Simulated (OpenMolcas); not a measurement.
# Run report: C5H8NiP, single-point calculation (part 2 of 3)

C5H8NiP (NiCp(PH3)), multiplicity 2; NEVPT2/ANO-RCC-VDZ, DKH2 (OpenMolcas 26.06). The geometry comes from this level: GFN2-xTB.

Geometry of the input (Å):
```
Ni 0.4409  0.2129  -0.5365
C  -1.0872  -0.3637  0.9576
C  -0.7068  0.9840  1.2131
C  0.6711  0.9872  1.4931
C  1.1423  -0.3768  1.4647
C  0.0560  -1.2043  1.1542
H  -2.0976  -0.7127  0.8098
H  -1.3789  1.8228  1.2943
H  1.2475  1.8340  1.8361
H  2.1218  -0.7008  1.7824
H  0.0412  -2.2818  1.1792
P  -0.0007  0.0039  -2.6185
H  0.9319  0.3073  -3.6022
H  -1.0280  0.7001  -3.2404
H  -0.3534  -1.2121  -3.1868
```

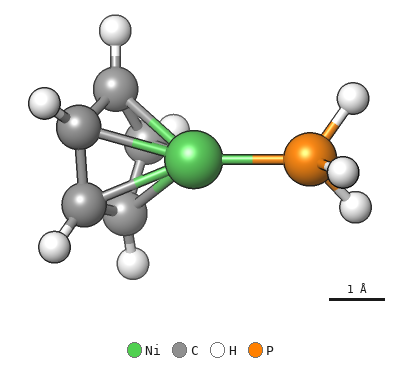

Figure 1. The structure as given in the input (ball-and-stick view, seen at a tilt). Sticks mark near contacts.

What the program printed, continued
```
      Number of CSFs                             5
      Number of determinants                     5
      Number of root(s) required                 1
      Root chosen for geometry opt.              1
      CI root used                               1

      highest root included in the CI            1
      max. size of the explicit Hamiltonian      5
--

++    Optimization specifications:
      ----------------------------

      RASSCF algorithm: LK RI/DF
      Maximum number of macro iterations       200
      Maximum number of SX iterations          100
      Threshold for RASSCF energy            1.000E-08
      Threshold for max MO rotation          1.000E-01
      Threshold for max BLB element          1.000E-04
      Level shift parameter                  5.000E-01
      Make Quasi-Newton update
--

      The MO-coefficients are taken from the file:
      step2.RasOrb
      Title: RASSCF average (pseudo-natural) orbitals

      Total molecular charge    0.00

      ************************************************************************************************************************
      *                                            Wave function control section                                             *
      ************************************************************************************************************************

                                         RASSCF iterations: Energy and convergence statistics
                                         ----------------------------------------------------

          iter iter root      energy       change     param      element    value   shift minimum  type update hh:mm:ss
 Nr of preliminary CI iterations:   1
      Total energies have been shifted. Add                -2000.00 au
        1   1   15    1   -54.51671158    0.00E+00  -6.35E-03   16  91 1 -2.02E-02*  0.24   0.00    SX    NO    0:00:00
        2   1   17    1   -54.51805315   -1.34E-03* -3.58E-03   39  94 1  6.68E-03*  0.24   0.00    SX    NO    0:00:00
        3   1   16    1   -54.51835087   -2.98E-04* -2.77E-03   37  45 1 -3.90E-03*  0.24   0.00    SX    NO    0:00:00
        4   1   15    1   -54.51844670   -9.58E-05* -4.61E-03   39  94 1  4.33E-03*  0.24   0.00    SX    NO    0:00:00
        5   1   15    1   -54.51847562   -2.89E-05* -1.77E-03   19  99 1 -4.91E-03*  0.24   0.68    QN   YES    0:00:00
        6   1   13    1   -54.51851510   -3.95E-05* -8.11E-04   37  45 1 -1.02E-03*  0.24   1.46    LS   YES    0:00:00
        7   1   13    1   -54.51851965   -4.55E-06*  6.19E-04   19  99 1  8.87E-04*  0.24   1.03    QN   YES    0:00:00
        8   1   11    1   -54.51852308   -3.43E-06*  2.94E-04   19  99 1  2.09E-04*  0.24   1.36    QN   YES    0:00:00
        9   1   10    1   -54.51852361   -5.33E-07*  8.87E-05   41  98 1 -6.49E-05   0.24   1.26    QN   YES    0:00:00
       10   1   10    1   -54.51852371   -1.00E-07*  4.23E-05   19  99 1 -4.37E-05   0.24   1.48    LS   YES    0:00:00
       11   1    9    1   -54.51852372   -1.10E-08* -6.06E-05   19  99 1 -4.48E-05   0.24   0.98    QN   YES    0:00:00
       12   1    8    1   -54.51852374   -1.30E-08*  1.78E-05   19  99 1 -1.43E-05   0.24   1.43    QN   YES    0:00:00
       13   1    8    1   -54.51852374   -2.64E-09  -1.34E-05   19  99 1  8.43E-06   0.24   1.23    QN   YES    0:00:00
      Convergence after 13 iterations
       14   1    8    1   -54.51852374   -6.83E-10  -1.34E-05   19  99 1  4.01E-06   0.24   1.23    QN   YES    0:00:00

      ************************************************************************************************************************
                                                      Wave function printout:
                       occupation of active orbitals, and spin coupling of open shells (u,d: Spin up or down)
      ************************************************************************************************************************

      Note: transformation to natural orbitals
      has been made, which may change the order of the CSFs.

      printout of CI-coefficients larger than  0.05 for root  1
      energy=   -2054.518524
      conf/sym  11111     Coeff  Weight
             1  2222u   1.00000 1.00000

      Natural orbitals and occupation numbers for root  1
      sym 1:   2.000000   2.000000   2.000000   2.000000   1.000000

      ************************************************************************************************************************
      *                                                    Final results                                                     *
      ************************************************************************************************************************

++    Final optimization conditions:
      ------------------------------

      Average CI energy                           -2054.51852374
      RASSCF energy for state  1                  -2054.51852374
      Super-CI energy                                -0.00000000
      RASSCF energy change                           -0.00000000
      Max change in MO coefficients              -1.915E-05
      Max non-diagonal density matrix element    -1.337E-05
      Maximum BLB matrix element                  4.006E-06
      (orbital pair  19,  99 in symmetry   1)
      Norm of electronic gradient            2.049E-05
--

      Final state energy(ies):
      ------------------------

::    RASSCF root number  1 Total energy:  -2054.51852374

++    Molecular orbitals:
      -------------------

      Pseudonatural active orbitals and approximate occupation numbers

      MOLECULAR ORBITALS FOR SYMMETRY SPECIES 1: a

      INDEX  ENERGY  OCCUPATION COEFFICIENTS ...
          1 -308.5620    2.0000
                 1 NI1    1s     ( 1.0000)
          2  -80.2080    2.0000
                83 P12    1s     ( 0.9997)
          3  -38.4010    2.0000
                 2 NI1    2s     ( 1.0000)
          4  -32.8752    2.0000
                 6 NI1    2px    ( 0.8582)  10 NI1    2py    ( 0.3774)  14 NI1    2pz    (-0.3480)
          5  -32.8670    2.0000
                 6 NI1    2px    ( 0.3251)  10 NI1    2py    ( 0.1251)  14 NI1    2pz    ( 0.9374)
          6  -32.8565    2.0000
                 6 NI1    2px    (-0.3973)  10 NI1    2py    ( 0.9175)
          7  -11.2137    2.0000
                37 C3     1s     ( 0.9612)  46 C4     1s     ( 0.2498)
          8  -11.2130    2.0000
                37 C3     1s     (-0.1204)  46 C4     1s     ( 0.1030)  55 C5     1s     ( 0.5232)  64 C6     1s     ( 0.8358)

          9  -11.2119    2.0000
                37 C3     1s     (-0.1508)  46 C4     1s     ( 0.4904)  55 C5     1s     ( 0.6879)  64 C6     1s     (-0.5097)

         10  -11.2109    2.0000
                37 C3     1s     (-0.1848)  46 C4     1s     ( 0.8281)  55 C5     1s     (-0.4960)  64 C6     1s     ( 0.1820)

         11  -11.2053    2.0000
                28 C2     1s     ( 0.9951)
         12   -7.5825    2.0000
                84 P12    2s     ( 0.9733)  85 P12    3s     ( 0.2263)
         13   -5.4381    2.0000
                87 P12    2px    ( 0.9043)  90 P12    2py    ( 0.3892)  93 P12    2pz    (-0.1750)
         14   -5.4379    2.0000
                87 P12    2px    (-0.3967)  90 P12    2py    ( 0.9178)
         15   -5.4376    2.0000
                87 P12    2px    ( 0.1571)  93 P12    2pz    ( 0.9844)
         16   -4.7888    2.0000
                 3 NI1    3s     (-1.0001)
         17   -3.1129    2.0000
                 7 NI1    3px    ( 0.3616)  11 NI1    3py    ( 0.1615)  15 NI1    3pz    (-0.9185)
         18   -3.1062    2.0000
                 7 NI1    3px    (-0.8418)  11 NI1    3py    (-0.3669)  15 NI1    3pz    (-0.3964)
         19   -3.0903    2.0000
                 7 NI1    3px    ( 0.4008)  11 NI1    3py    (-0.9162)
         20   -1.1540    2.0000
                29 C2     2s     (-0.2729)  38 C3     2s     (-0.2614)  47 C4     2s     (-0.2757)  56 C5     2s     (-0.2720)
                65 C6     2s     (-0.2619)
         21   -0.9438    2.0000
                33 C2     2py    ( 0.1247)  38 C3     2s     ( 0.4547)  47 C4     2s     ( 0.2402)  49 C4     2px    (-0.1108)
                56 C5     2s     (-0.3199)  65 C6     2s     (-0.4247)  75 H8     1s     ( 0.1333)  81 H11    1s     (-0.1242)

         22   -0.9331    2.0000
                85 P12    3s     (-0.6428)  96 H13    1s     (-0.2038)  98 H14    1s     (-0.2034) 100 H15    1s     (-0.2040)

         23   -0.9303    2.0000
                29 C2     2s     ( 0.4742)  38 C3     2s     ( 0.1019)  47 C4     2s     (-0.4100)  56 C5     2s     (-0.3478)
                65 C6     2s     ( 0.1928)  67 C6     2px    (-0.1204)  73 H7     1s     ( 0.1416)  77 H9     1s     (-0.1228)
                79 H10    1s     (-0.1050)
         24   -0.7129    2.0000
                29 C2     2s     ( 0.3924)  38 C3     2s     (-0.4144)  42 C3     2py    (-0.1478)  47 C4     2s     ( 0.2476)
                49 C4     2px    ( 0.1796)  60 C5     2py    ( 0.2273)  65 C6     2s     (-0.2484)  67 C6     2px    (-0.1857)
                73 H7     1s     ( 0.2022)  75 H8     1s     (-0.2441)  77 H9     1s     ( 0.1269)  81 H11    1s     (-0.1482)

         25   -0.7127    2.0000
                29 C2     2s     (-0.1326)  31 C2     2px    ( 0.1006)  33 C2     2py    (-0.1970)  38 C3     2s     (-0.1309)
                40 C3     2px    ( 0.1924)  42 C3     2py    ( 0.1028)  47 C4     2s     ( 0.3374)  51 C4     2py    ( 0.1563)
                56 C5     2s     (-0.4229)  58 C5     2px    (-0.1080)  65 C6     2s     ( 0.3535)  67 C6     2px    (-0.1286)
                69 C6     2py    (-0.1019)  77 H9     1s     ( 0.1840)  79 H10    1s     (-0.2316)  81 H11    1s     ( 0.2024)

         26   -0.6859    2.0000
                29 C2     2s     ( 0.1111)  31 C2     2px    (-0.2431)  40 C3     2px    (-0.1587)  42 C3     2py    ( 0.1802)
                49 C4     2px    ( 0.1540)  51 C4     2py    ( 0.1920)  58 C5     2px    ( 0.2370)  69 C6     2py    (-0.2427)
                73 H7     1s     ( 0.2042)  75 H8     1s     ( 0.1716)  77 H9     1s     ( 0.1957)  79 H10    1s     ( 0.1903)
                81 H11    1s     ( 0.1758)
         27   -0.5700    2.0000
                88 P12    3px    (-0.4277)  89 P12    4px    ( 0.1048)  91 P12    3py    (-0.2107)  96 H13    1s     (-0.5747)
                98 H14    1s     ( 0.2327) 100 H15    1s     ( 0.3528)
         28   -0.5680    2.0000
                88 P12    3px    (-0.2149)  91 P12    3py    ( 0.4367)  92 P12    4py    (-0.1071)  98 H14    1s     ( 0.5373)
               100 H15    1s     (-0.4659)
         29   -0.5399    2.0000
                33 C2     2py    (-0.1248)  38 C3     2s     (-0.1236)  40 C3     2px    (-0.2886)  42 C3     2py    ( 0.2944)
                49 C4     2px    ( 0.2148)  51 C4     2py    ( 0.1106)  58 C5     2px    (-0.3013)  62 C5     2pz    (-0.1110)
                65 C6     2s     ( 0.1120)  69 C6     2py    ( 0.3866)  75 H8     1s     ( 0.2899)  77 H9     1s     ( 0.1685)
                79 H10    1s     (-0.2183)  81 H11    1s     (-0.2755)
         30   -0.5265    2.0000
                 4 NI1    4s     (-0.1647)  31 C2     2px    ( 0.2145)  35 C2     2pz    ( 0.2289)  42 C3     2py    (-0.1495)
                44 C3     2pz    ( 0.1694)  51 C4     2py    ( 0.1324)  53 C4     2pz    ( 0.2592)  60 C5     2py    (-0.1041)
                62 C5     2pz    ( 0.2408)  67 C6     2px    (-0.1142)  69 C6     2py    ( 0.1149)  71 C6     2pz    ( 0.1741)
                73 H7     1s     (-0.1721)  77 H9     1s     ( 0.1473)  79 H10    1s     ( 0.1223)  85 P12    3s     (-0.1638)
                94 P12    3pz    (-0.3257)
         31   -0.5224    2.0000
                 4 NI1    4s     (-0.1194)  29 C2     2s     (-0.1012)  31 C2     2px    (-0.3644)  33 C2     2py    (-0.1249)
                35 C2     2pz    ( 0.1052)  44 C3     2pz    ( 0.1756)  47 C4     2s     ( 0.1188)  49 C4     2px    (-0.1731)
                51 C4     2py    (-0.3157)  56 C5     2s     ( 0.1054)  58 C5     2px    (-0.2687)  60 C5     2py    ( 0.1476)
                69 C6     2py    (-0.1259)  71 C6     2pz    ( 0.1708)  73 H7     1s     ( 0.2688)  77 H9     1s     (-0.2238)
                79 H10    1s     (-0.1804)  85 P12    3s     (-0.1023)  94 P12    3pz    (-0.1866)
         32   -0.4990    2.0000
                31 C2     2px    ( 0.2665)  33 C2     2py    ( 0.1025)  40 C3     2px    (-0.3547)  49 C4     2px    ( 0.2778)
                51 C4     2py    (-0.3236)  60 C5     2py    ( 0.4232)  67 C6     2px    (-0.2388)  69 C6     2py    (-0.2523)
                73 H7     1s     (-0.2019)  75 H8     1s     ( 0.1682)  81 H11    1s     ( 0.1738)
         33   -0.4970    2.0000
                31 C2     2px    ( 0.1599)  33 C2     2py    (-0.4074)  40 C3     2px    ( 0.1343)  42 C3     2py    ( 0.3617)
                49 C4     2px    (-0.2472)  51 C4     2py    (-0.1457)  58 C5     2px    ( 0.2969)  67 C6     2px    (-0.3471)
                69 C6     2py    ( 0.2014)  75 H8     1s     ( 0.1357)  77 H9     1s     (-0.1859)  79 H10    1s     ( 0.1921)
                81 H11    1s     (-0.1303)
         34   -0.4725    2.0000
                16 NI1    4pz    (-0.1512)  35 C2     2pz    ( 0.1950)  44 C3     2pz    ( 0.1853)  53 C4     2pz    ( 0.1904)
                62 C5     2pz    ( 0.1861)  71 C6     2pz    ( 0.1905)  85 P12    3s     ( 0.3383)  88 P12    3px    ( 0.1168)
                94 P12    3pz    ( 0.5952)  96 H13    1s     (-0.1736)  98 H14    1s     (-0.1257) 100 H15    1s     (-0.1207)

         35   -0.3048    2.0000
                12 NI1    4py    ( 0.1074)  42 C3     2py    ( 0.1229)  44 C3     2pz    (-0.5319)  49 C4     2px    ( 0.1080)
                53 C4     2pz    (-0.2603)  58 C5     2px    (-0.1383)  62 C5     2pz    ( 0.3883)  71 C6     2pz    ( 0.4950)

         36   -0.2988    2.0000
                 8 NI1    4px    ( 0.1080)  35 C2     2pz    ( 0.5782)  49 C4     2px    ( 0.1062)  51 C4     2py    ( 0.1206)
                53 C4     2pz    (-0.4781)  58 C5     2px    ( 0.1199)  62 C5     2pz    (-0.3765)  67 C6     2px    (-0.1061)
                71 C6     2pz    ( 0.2269)
         37   -0.4152    2.0000
                18 NI1    3d2-   ( 0.1050)  20 NI1    3d1-   ( 0.7730)  22 NI1    3d0    (-0.3999)  24 NI1    3d1+   (-0.1983)
                26 NI1    3d2+   (-0.4071)  98 H14    1s     ( 0.1151) 100 H15    1s     (-0.1246)
         38   -0.4221    2.0000
                20 NI1    3d1-   ( 0.5430)  22 NI1    3d0    ( 0.2839)  26 NI1    3d2+   ( 0.7748)
         39   -0.4645    2.0000
                18 NI1    3d2-   (-0.3288)  22 NI1    3d0    ( 0.5752)  24 NI1    3d1+   (-0.7099)  26 NI1    3d2+   (-0.2116)

         40   -0.4276    2.0000
                18 NI1    3d2-   ( 0.8489)  22 NI1    3d0    ( 0.4447)  26 NI1    3d2+   (-0.2494)
         41   -0.0376    1.0000
                18 NI1    3d2-   (-0.3798)  20 NI1    3d1-   ( 0.2841)  22 NI1    3d0    ( 0.4548)  24 NI1    3d1+   ( 0.6640)
                26 NI1    3d2+   (-0.3421)  35 C2     2pz    (-0.1055)
         42    0.0555    0.0000
                 4 NI1    4s     (-0.2718)   5 NI1    5s     (-0.2318)  29 C2     2s     ( 0.1117)  38 C3     2s     ( 0.1138)
                56 C5     2s     ( 0.1032)  65 C6     2s     ( 0.1144)  84 P12    2s     (-0.6003)  85 P12    3s     ( 1.3046)
                86 P12    4s     ( 0.4963)  88 P12    3px    (-0.1488)  94 P12    3pz    (-0.4476)  95 P12    4pz    (-0.1764)
                96 H13    1s     (-0.4805)  97 H13    2s     (-0.4079)  98 H14    1s     (-0.5899)  99 H14    2s     (-0.4594)
               100 H15    1s     (-0.6048) 101 H15    2s     (-0.4672)
         43    0.1185    0.0000
                 4 NI1    4s     ( 0.3598)   5 NI1    5s     ( 0.2716)  29 C2     2s     (-0.2758)  30 C2     3s     (-0.1171)
                38 C3     2s     (-0.3991)  39 C3     3s     (-0.1597)  40 C3     2px    ( 0.1170)  42 C3     2py    (-0.1362)
                47 C4     2s     (-0.5213)  48 C4     3s     (-0.2018)  49 C4     2px    (-0.1628)  51 C4     2py    (-0.2268)
                52 C4     3py    (-0.1033)  56 C5     2s     (-0.5114)  57 C5     3s     (-0.1985)  58 C5     2px    (-0.2601)
                59 C5     3px    (-0.1168)  65 C6     2s     (-0.3754)  66 C6     3s     (-0.1516)  69 C6     2py    ( 0.1589)
                73 H7     1s     ( 0.2032)  74 H7     2s     ( 0.1550)  75 H8     1s     ( 0.3651)  76 H8     2s     ( 0.3016)
                77 H9     1s     ( 0.5214)  78 H9     2s     ( 0.4474)  79 H10    1s     ( 0.5104)  80 H10    2s     ( 0.4365)
                81 H11    1s     ( 0.3316)  82 H11    2s     ( 0.2715)  84 P12    2s     (-0.2542)  85 P12    3s     ( 0.5239)
                86 P12    4s     ( 0.2246)  94 P12    3pz    (-0.4798)  95 P12    4pz    (-0.1724)  96 H13    1s     (-0.5091)
                97 H13    2s     (-0.4042)  98 H14    1s     (-0.2987)  99 H14    2s     (-0.2633) 100 H15    1s     (-0.2912)
               101 H15    2s     (-0.2574)
         44    0.1289    0.0000
                 4 NI1    4s     (-0.4883)   5 NI1    5s     (-0.1376)   8 NI1    4px    (-0.1037)  24 NI1    3d1+   (-0.1465)
                29 C2     2s     (-0.4392)  30 C2     3s     (-0.1455)  31 C2     2px    ( 0.2894)  32 C2     3px    ( 0.1512)
                35 C2     2pz    ( 0.1390)  38 C3     2s     (-0.2037)  42 C3     2py    (-0.1042)  58 C5     2px    ( 0.1245)
                65 C6     2s     (-0.2030)  69 C6     2py    ( 0.1146)  73 H7     1s     ( 0.5854)  74 H7     2s     ( 0.5283)
                75 H8     1s     ( 0.2520)  76 H8     2s     ( 0.2139)  77 H9     1s     (-0.1087)  78 H9     2s     (-0.1202)
                79 H10    1s     (-0.1120)  80 H10    2s     (-0.1225)  81 H11    1s     ( 0.2449)  82 H11    2s     ( 0.2084)
                88 P12    3px    (-0.9876)  89 P12    4px    (-0.4821)  91 P12    3py    (-0.3337)  92 P12    4py    (-0.1639)
                94 P12    3pz    ( 0.4265)  95 P12    4pz    ( 0.2074)  96 H13    1s     ( 1.3507)  97 H13    2s     ( 0.8443)
                98 H14    1s     (-0.5837)  99 H14    2s     (-0.3391) 100 H15    1s     (-0.5799) 101 H15    2s     (-0.3355)

         45    0.1304    0.0000
                12 NI1    4py    (-0.1367)  20 NI1    3d1-   (-0.2030)  38 C3     2s     ( 0.2218)  42 C3     2py    ( 0.1439)
                44 C3     2pz    (-0.1250)  47 C4     2s     ( 0.1286)  51 C4     2py    ( 0.1195)  56 C5     2s     (-0.1566)
                58 C5     2px    (-0.1517)  65 C6     2s     (-0.2415)  69 C6     2py    ( 0.1468)  71 C6     2pz    ( 0.1377)
                75 H8     1s     (-0.2608)  76 H8     2s     (-0.2438)  77 H9     1s     (-0.2061)  78 H9     2s     (-0.1883)
                79 H10    1s     ( 0.2489)  80 H10    2s     ( 0.2238)  81 H11    1s     ( 0.2732)  82 H11    2s     ( 0.2538)
                88 P12    3px    ( 0.4335)  89 P12    4px    ( 0.2070)  91 P12    3py    (-1.2109)  92 P12    4py    (-0.5803)
                98 H14    1s     ( 1.2840)  99 H14    2s     ( 0.8061) 100 H15    1s     (-1.2655) 101 H15    2s     (-0.7891)
```

The OpenMolcas run behind this (15 atoms in its input) took 12 s on one thread of Arm Neoverse V1. Command: `pymolcas step8.input > step8.log`. The host was shared with other jobs, which can slow a run.
